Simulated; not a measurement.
Single-point calculation, with input and output: Mo$_{2}$N

- system: Mo$_{2}$N (slab, 6 atoms in the cell)
- method: DFT, PBE, dispersion d3bj, paw_fr, spin-orbit coupling, PAW set soft_1

The run did not end well. Figures and captions count atoms from 1; the log counts them from 0 in places.

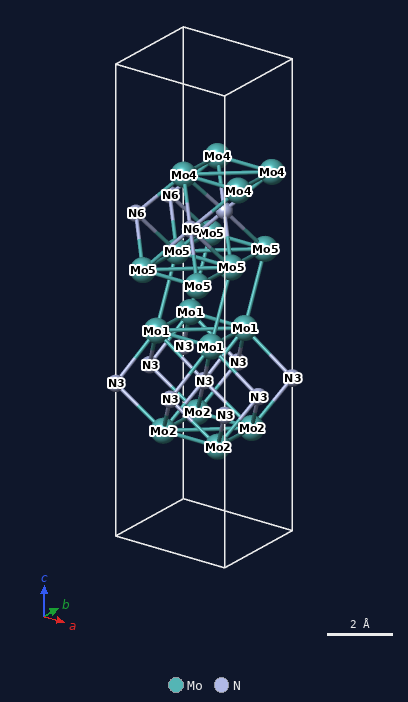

**Figure 1.** The structure (ball-and-stick view of the 2 × 2 repeat of the cell, with the vacuum cut short, seen slightly off an axis; atoms are numbered from 1 in the order of the input). An atom can appear more than once, as a periodic image. Near neighbours in the periodic cell (some may lie outside the picture): Mo has 7 Mo at 2.54 to 2.77 Å and 3 N at 2.16 Å; Mo has 6 Mo at 2.77 Å and 3 N at 2.11 Å; N has 6 Mo at 2.11 to 2.16 Å.

Outcome:

- outcome: stopped at the time limit
- hardware: 2 threads of Arm Neoverse N1, 98 GiB of memory available, shared host
- wall time: 2.2 min (CPU time 4.4 min)
- peak memory: 1.3 GiB

Settings chosen away from the usual ones: scf.lower_state_search set to light; hamiltonian.pseudopotentials set to {"kind": "paw_fr"}; magnetization set to {"noncollinear": true, "spin_orbit": true}. The run was cut off by its time limit, so the output is incomplete.

The input:
```yaml
crystal:
  lattice:
    - [2.7716717729, 0.0, 0.0]
    - [-1.3858358865, 2.4003381663, 0.0]
    - [0.0, 0.0, 23.141747584]
  atoms:
    - { symbol: Mo, position: [0.3333333334, 0.6666666667, 0.3166122589] }
    - { symbol: Mo, position: [0.6666666667, 0.3333333333, 0.1944537673] }
    - { symbol: "N", position: [0.0, 0.0, 0.2537539462] }
    - { symbol: Mo, position: [0.8333333334, 0.6666666667, 0.5429659301] }
    - { symbol: Mo, position: [0.5, 1.0, 0.4209727151] }
    - { symbol: "N", position: [1.1666666666, 1.3333333333, 0.4834141512] }
basis:
  ecutwfc: 420
kpoints:
  mp_grid: { grid: [12, 12, 1] }
hamiltonian:
  xc: pbe
  pseudopotentials: { kind: paw_fr, paw: { folder: soft_1 } }
  dispersion: d3bj
scf:
  occupations: { method: gaussian, width: 0.1 }
  lower_state_search: light
output:
  forces: true
  eigenvalues: true
efield:
  axis: 3
  dipole_correction: true
  ramp_width: 0.04
magnetization:
  noncollinear: true
  spin_orbit: true
```

Launched with:
```bash
dft run input.yaml --threads 2 --pin off --max-ram 6144MiB --backend cpu --events-out ev --progress --plain --runs-dir out
```

Output:
```
Engine: dft, aarch64-unknown-linux-gnu
Pseudopotentials: kind: paw_fr
Pseudopotential: Mo, paw, valence charge 14, recommended cutoff 420 eV (normal), [file]
Pseudopotential: N, paw, valence charge 5, recommended cutoff 420 eV (normal), [file]
Functional definition: PBE
  parameter kappa = 0.804
  parameter beta = 0.06672455060314922
  exchange = pbe_x(kappa = kappa, mu = beta*pi^2/3)
  correlation = pbe_c(beta = beta)
non-collinear run that drives no moment, with spin-orbit: no starting moment large enough to seed its density (crystal.atoms[].spin), no starting occupations that ask for one, no magnetisation constraint and no magnetic field, so the semilocal B_xc is pinned to zero
Crystal: 6 atoms, lattice volume = 153.961 Å³
Basis set: ecut = 420 eV, 3017 PW (Γ), exchange–correlation on 40×40×320 points (8 copies of the dense FFT grid, shifted against one another)
Bands: 80, of which v1, the nominal top of the filled ones, is band 66 counted from 1 (65 counted from 0)
Symmetry: 2 space group operations + 2 with time reversal
Space group: Cm (ITA 8), of the structure as read, at distance tolerance 5.4e-5 Å
k-points: 43 of 144 (time reversal used)
Projection manifold: j_resolved (fully-relativistic pseudo-atomic orbitals)
Non-local potential: Mo, projectors of the file, resolved by j, l = 0: 3, l = 1: 4, l = 2: 4, l = 3: 2
Non-local potential: N, projectors of the file, resolved by j, l = 0: 2, l = 1: 4, l = 2: 2
PAW form: soft (Blöchl's): semilocal exchange-correlation on the pseudo side does not see the compensation charge
PAW one-centre angular grid: Mo, 590 points (default); XC on 64 Gauss nodes
PAW one-centre angular grid: N, 110 points (default); XC on 64 Gauss nodes
Initial density: superposition of atomic densities (neutral atoms: chi_scale 0, normalization atom)
Initial wavefunctions: pseudopotential atomic-orbital guess
Functional: x = pbe(κ = 0.804, μ = 0.2195149727645171), c = pbe(β = 0.06672455060314922)
SCF iter   1: F=—  HF=-20604.569965 eV  |F-HF|=—  |Δ(HF+E_count)|=         —  Δρ=1.21e-1  dr2=3.43e1  dr2_m=0.00e0 (ungated)  ethr=3.10e-3  |M|=0.00e0 ∫|m|=0.00e0 μB  |m|>n=0.0e0 m-floor=0.0e0 τ_xc=0.0e0  β_m=1.00  p=-0.000 e·Å  D=-8.91e-8 V/Å  ΔV_dip=0.00 eV  dr2_dipole=8.88e-3  V_vac-E_F(+/−)=6.05/6.05 eV  ⟨swp⟩=8.3  Hψ=19664  notcnv=0
efield: sawtooth ramp at fractional position 0.8487 (placed from the atoms, in the widest stretch of the axis that holds none; the zero of the levels goes with the place), width 0.0400; the density the first Hamiltonian is built on has a dipole p = -0.000 e·Å; the dipole correction subtracts the counter field D = -8.91e-8 V/Å, which shifts the + side's vacuum level by +0.00 eV against the − side's; the planar-averaged density in the ramp window peaks in size at 2.2e-6 e/Å³
preconditioner: auto → LDOS  [metal: Δε(μ)=0.013 eV  Ē_g=8.097 eV  σ=0.100 eV  W_gap=0.08  n_scr=16 (ndim 8)  ℏωp=17.4 eV  f_vac=0.479  D(μ)=2.85/eV (n_scr^D=12)  β→1.0]
spin=Noncollinear: LDOS preconditioning applied to the charge; magnetization (m_x, m_y, m_z) channels mix plain (no charge-response kernel on spin).
SCF iter   2: F=—  HF=-20600.911917 eV  |F-HF|=—  |Δ(HF+E_count)|=    3.66e0  Δρ=1.01e-1  dr2=1.69e1  dr2_m=0.00e0 (ungated)  ethr=3.10e-3  |M|=0.00e0 ∫|m|=0.00e0 μB  |m|>n=0.0e0 m-floor=0.0e0 τ_xc=0.0e0  β_m=0.79  p=-0.001 e·Å  D=-9.94e-4 V/Å  ΔV_dip=0.02 eV  dr2_dipole=3.96e-2  V_vac-E_F(+/−)=5.47/5.44 eV  ⟨swp⟩=4.7  Hψ=9576  notcnv=0  defer=276
SCF iter   3: F=—  HF=-20597.524769 eV  |F-HF|=—  |Δ(HF+E_count)|=    3.39e0  Δρ=1.34e-2  dr2=5.10e-1  dr2_m=0.00e0 (ungated)  ethr=3.10e-3  |M|=0.00e0 ∫|m|=0.00e0 μB  |m|>n=0.0e0 m-floor=0.0e0 τ_xc=0.0e0  β_m=0.81  p=0.000 e·Å  D=6.92e-5 V/Å  ΔV_dip=-0.00 eV  dr2_dipole=8.93e-4  V_vac-E_F(+/−)=5.31/5.31 eV  ⟨swp⟩=3.9  Hψ=8204  notcnv=0  defer=212
SCF iter   4: F=—  HF=-20597.437420 eV  |F-HF|=—  |Δ(HF+E_count)|=   8.73e-2  Δρ=2.12e-3  dr2=6.76e-3  dr2_m=0.00e0 (ungated)  ethr=7.73e-4  |M|=0.00e0 ∫|m|=0.00e0 μB  |m|>n=0.0e0 m-floor=0.0e0 τ_xc=0.0e0  β_m=0.75  p=-0.001 e·Å  D=-7.95e-4 V/Å  ΔV_dip=0.02 eV  dr2_dipole=9.37e-5  V_vac-E_F(+/−)=5.16/5.14 eV  ⟨swp⟩=2.8  Hψ=6363  notcnv=0  defer=242
SCF iter   5: F=—  HF=-20597.439415 eV  |F-HF|=—  |Δ(HF+E_count)|=   1.99e-3  Δρ=1.03e-3  dr2=1.95e-3  dr2_m=0.00e0 (ungated)  ethr=1.02e-5  |M|=0.00e0 ∫|m|=0.00e0 μB  |m|>n=0.0e0 m-floor=0.0e0 τ_xc=0.0e0  β_m=0.82  p=-0.001 e·Å  D=-9.05e-4 V/Å  ΔV_dip=0.02 eV  dr2_dipole=2.81e-7  V_vac-E_F(+/−)=5.12/5.09 eV  ⟨swp⟩=3.0  Hψ=6436  notcnv=0  defer=242
SCF iter   6: F=—  HF=-20597.439462 eV  |F-HF|=—  |Δ(HF+E_count)|=   4.66e-5  Δρ=3.59e-4  dr2=3.55e-4  dr2_m=0.00e0 (ungated)  ethr=2.96e-6  |M|=0.00e0 ∫|m|=0.00e0 μB  |m|>n=0.0e0 m-floor=0.0e0 τ_xc=0.0e0  β_m=0.73  p=-0.001 e·Å  D=-9.67e-4 V/Å  ΔV_dip=0.02 eV  dr2_dipole=3.12e-7  V_vac-E_F(+/−)=5.08/5.06 eV  ⟨swp⟩=3.7  Hψ=7754  notcnv=0  defer=242
SCF iter   7: F=—  HF=-20597.439422 eV  |F-HF|=—  |Δ(HF+E_count)|=   3.96e-5  Δρ=1.36e-4  dr2=3.67e-5  dr2_m=0.00e0 (ungated)  ethr=5.38e-7  |M|=0.00e0 ∫|m|=0.00e0 μB  |m|>n=0.0e0 m-floor=0.0e0 τ_xc=0.0e0  β_m=0.80  p=-0.001 e·Å  D=-1.03e-3 V/Å  ΔV_dip=0.02 eV  dr2_dipole=3.68e-10  V_vac-E_F(+/−)=5.06/5.04 eV  ⟨swp⟩=2.1  Hψ=5733  notcnv=0  defer=242
SCF iter   8: F=—  HF=-20597.439521 eV  |F-HF|=—  |Δ(HF+E_count)|=   9.87e-5  Δρ=4.64e-5  dr2=1.06e-5  dr2_m=0.00e0 (ungated)  ethr=5.57e-8  |M|=0.00e0 ∫|m|=0.00e0 μB  |m|>n=0.0e0 m-floor=0.0e0 τ_xc=0.0e0  β_m=0.74  p=-0.001 e·Å  D=-1.04e-3 V/Å  ΔV_dip=0.02 eV  dr2_dipole=6.49e-10  V_vac-E_F(+/−)=5.05/5.03 eV  ⟨swp⟩=3.0  Hψ=6426  notcnv=0  defer=242
SCF iter   9: F=—  HF=-20597.439520 eV  |F-HF|=—  |Δ(HF+E_count)|=   7.27e-7  Δρ=2.25e-5  dr2=8.11e-7  dr2_m=0.00e0 (ungated)  ethr=1.61e-8  |M|=0.00e0 ∫|m|=0.00e0 μB  |m|>n=0.0e0 m-floor=0.0e0 τ_xc=0.0e0  β_m=0.78  p=-0.001 e·Å  D=-1.05e-3 V/Å  ΔV_dip=0.02 eV  dr2_dipole=6.89e-10  V_vac-E_F(+/−)=5.05/5.02 eV  ⟨swp⟩=3.0  Hψ=6251  notcnv=0  defer=242
```

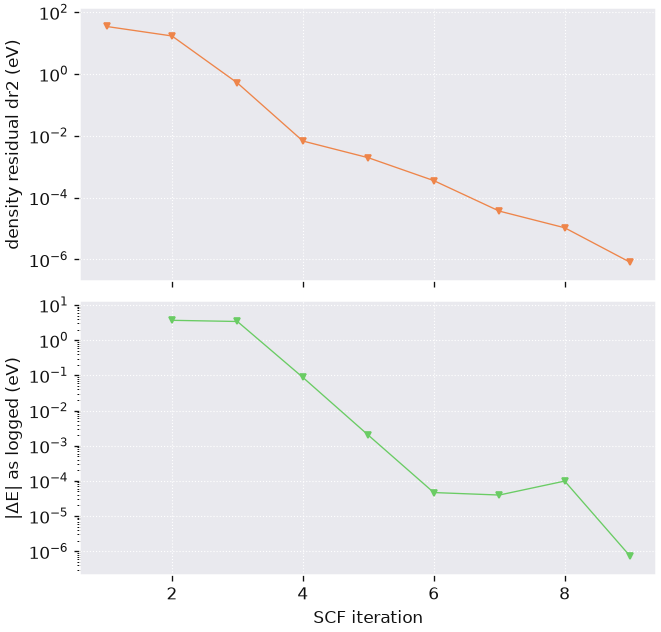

**Figure 2.** Convergence of the self-consistent field: density residual dr2 and size of the energy change against the SCF iteration. The run ended after 9 iterations.

```
Error: SIGTERM received: cancelled by the caller after 9 completed SCF iterations
```
